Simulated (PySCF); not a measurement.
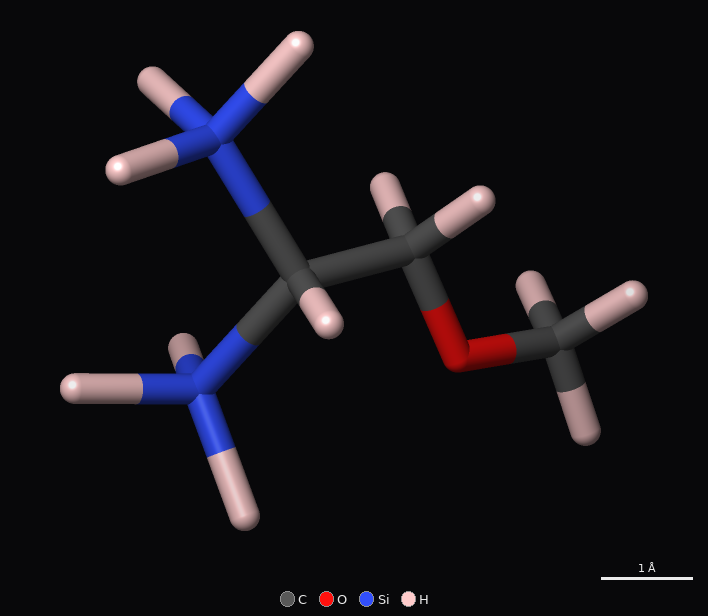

Stick drawing of a structure.

The computed structure is the end point of a PBE0-D3(BJ)/def2-SVP optimisation. No frequency run is at hand to confirm it as a minimum.

> Which formula does it have?

C₃H₁₂OSi₂, 18 atoms: 3 carbon, 12 hydrogen, 1 oxygen and 2 silicon.

> Which point group does it belong to?

C1.

> Name functional groups in it.

Among them: ether, Si–H bond.

> How many bonds of each kind are drawn?

6 C–H, 6 Si–H, 2 C–O, 2 C–Si, 1 C–C.

> Write the SMILES.

COCC([SiH3])[SiH3]

Run time: the PBE0-D3(BJ)/def2-SVP geometry optimisation behind this (18 atoms in its input) took 78 s (wall time) on one thread (processor not recorded).
